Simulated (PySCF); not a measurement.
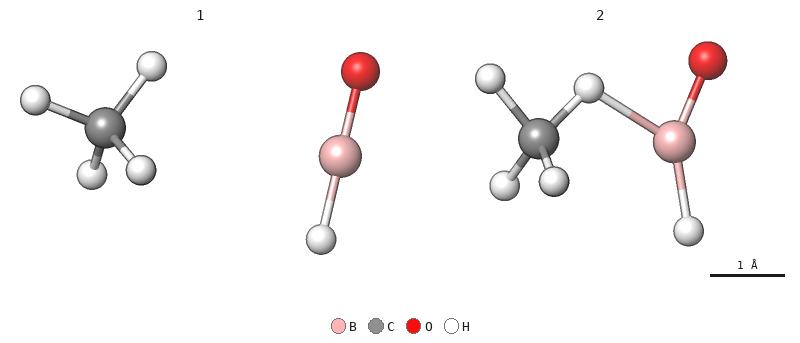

Two geometries of CH5BO (started from a transition state, displaced along its imaginary mode), drawn at one scale. One is the start of a relaxation, the other its converged end. The picture is a ball-and-stick view, seen at a tilt.

All numbers below come from RKS PBE0-D4/def2-TZVP, density fitting (PySCF). 

Which geometry has the lower energy?

Answer. Structure 1 is the relaxed one. The largest move after the best rigid fit is that of the B atom, 0.99 Å. By element the largest moves are B 0.99 Å, H 0.86 Å, O 0.79 Å, C 0.51 Å. Near-neighbour distances that change, for instance: B–H 1.444 → 3.016 Å, B–C 1.994 → 3.472 Å, C–H 1.019 → 1.090 Å, B–H 1.233 → 1.172 Å. Bonds break, among them: B–H (1.44 → 3.02 Å). Among the angles between lasting bonds that change: O–B–H 146.3° → 179.6°, H–C–H 87.9° → 109.4°, H–C–H 118.6° → 109.7°. The energy falls by 36.9 kcal/mol in 20 geometry steps.

Run time: a run of the PBE0-D4/def2-TZVP calculation behind this (8 atoms in its input) took 2.1 min of wall time on 4 threads of Arm Neoverse V1. The host was shared with other jobs, which can slow a run.
